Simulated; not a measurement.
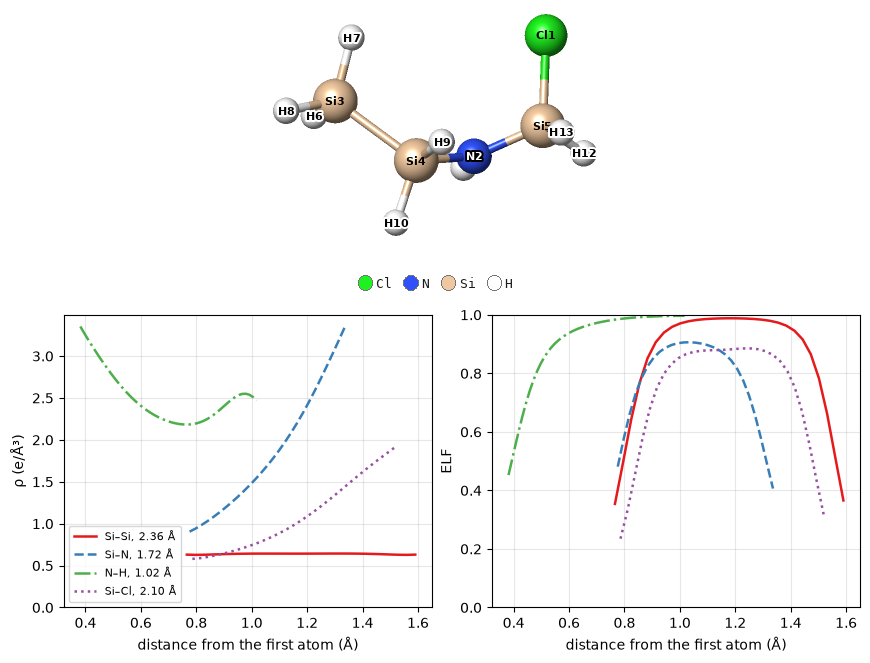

Figure 1: ClH8NSi3 (SMILES [SiH3][SiH2]N[SiH2]Cl). Total electron density and electron localisation function along straight lines between neighbouring atoms. The curves leave out the atomic cores. The structure is drawn too.

Geometry: B3LYP/6-31G*.

Method: isolated molecule in a Gaussian basis; Kohn-Sham density functional theory, functional PBE0.

```xyz
13

Cl    0.1586    2.5637   -2.6712
N     0.0725   -0.4043   -1.4558
Si    2.1673    0.0231    1.2535
Si    1.5472   -1.0579   -0.7455
Si   -0.1156    0.5006   -2.9110
H     1.0463   -0.0258    2.2356
H     2.5122    1.4501    1.0116
H     3.3454   -0.6575    1.8627
H     2.6052   -0.8951   -1.7778
H     1.3757   -2.5153   -0.4753
H    -0.7537   -0.4408   -0.8634
H    -1.5012    0.3418   -3.4075
H     0.9068    0.0608   -3.8824
```

### What can be read from the curves?

Si–Si (2.36 Å): ρ is about 0.64 e/Å³ halfway; the ELF peaks at about 1 between the atoms (a shared electron pair).
Si–N (1.72 Å): ρ at the midpoint is about 1.1 e/Å³; the ELF peaks at about 0.90 between the atoms: a polar covalent bond.
N–H (1.02 Å): ρ at the midpoint is about 2.7 e/Å³; the ELF climbs to about 1 towards the hydrogen, as it does in any bond to H (a covalent bond by its length).
Si–Cl (2.10 Å): ρ at the midpoint is about 0.81 e/Å³; the ELF peaks at about 0.90 between the atoms (a polar covalent bond).

The run behind this (13 atoms in its input) took 8.4 s (wall time) on 2 threads of Intel Xeon Platinum 8259CL (Skylake/Cascade Lake). Launch command: `dft run input.yaml --threads 2 --pin off --max-ram 4350MiB --events-out events.jsonl --progress --plain --runs-dir runs`. The host was shared, and the program was a development build.
